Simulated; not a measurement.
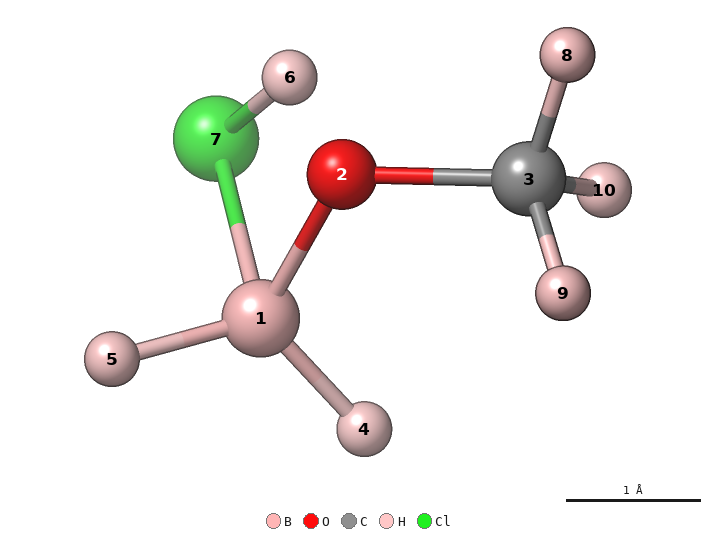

The picture comes from a calculation with the program.

Orthographic view. Distant atoms are faded towards the background colour. Geometry: start.

Write a Z-matrix (Å, degrees) in the order of the atom numbers, with these reference atoms: 2 to 1; 3 to 2, 1; 4 to 1, 2, 3; 5 to 1, 4, 2; 6 to 2, 3, 1; 7 to 6, 2, 3; 8 to 3, 2, 6; 9 to 3, 8, 2; 10 to 3, 8, 9.

```
B  
O    1   1.486
C    2   1.414   1   118.4
H    1   1.210   2   115.2   3    -0.2
H    1   1.205   4   121.2   2  -143.6
H    2   1.403   3   114.6   1   -90.7
Cl   6   1.453   2   130.4   3   109.8
H    3   1.099   2   108.4   6    82.4
H    3   1.101   8   108.7   2  -119.5
H    3   1.104   8   109.3   9  -118.5
```

Timing: the PBE0-D4/def2-SVP run behind this (10 atoms in its input) took 99 s of wall time on 4 threads of Intel Xeon at 2.5 GHz. The host was shared, so the time is rough. The program was a development build.
